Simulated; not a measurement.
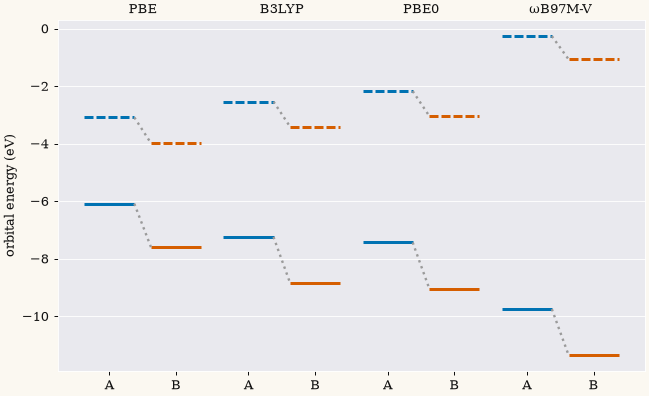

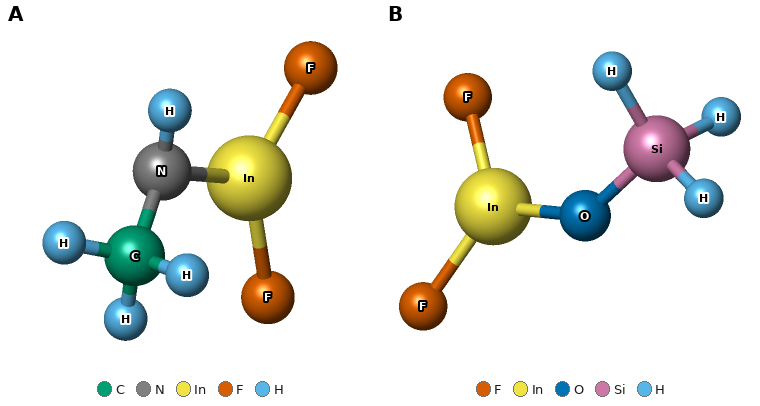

One change: A, CH₄F₂InN (SMILES C[NH][In]([F])[F]), becomes B, InSiH₃OF₂ (SMILES [F][In]([F])[O][SiH3]). CH₄N (bound through N) on In is replaced by SiH₃O (bound through O). HOMO (solid) and LUMO (dashed) computed in def2-TZVPP at PBE0-D4/def2-TZVP geometries, both minima by their frequencies, gas phase.

What does the change do to HOMO and LUMO?

Answer. PBE: the HOMO falls by 1.51 eV, the LUMO falls by 0.90 eV, and the separation goes from 3.00 to 3.62 eV. B3LYP: the HOMO falls by 1.61 eV, the LUMO falls by 0.88 eV, and the separation goes from 4.70 to 5.44 eV. PBE0: the HOMO falls by 1.62 eV, the LUMO falls by 0.87 eV, and the separation goes from 5.26 to 6.01 eV. ωB97M-V: the HOMO falls by 1.60 eV, the LUMO falls by 0.81 eV, and the separation goes from 9.49 to 10.28 eV.

Do the functionals agree on the effect?

Answer. They agree on the direction for both levels; the HOMO shift lies between −1.62 and −1.51 eV and the LUMO shift between −0.90 and −0.81 eV, while the separations themselves differ by up to 6.7 eV between functionals.

Known limits of this run: core potentials past krypton; spin-orbit coupling is left out, and with In it can shift these values; one conformer of each flexible molecule.
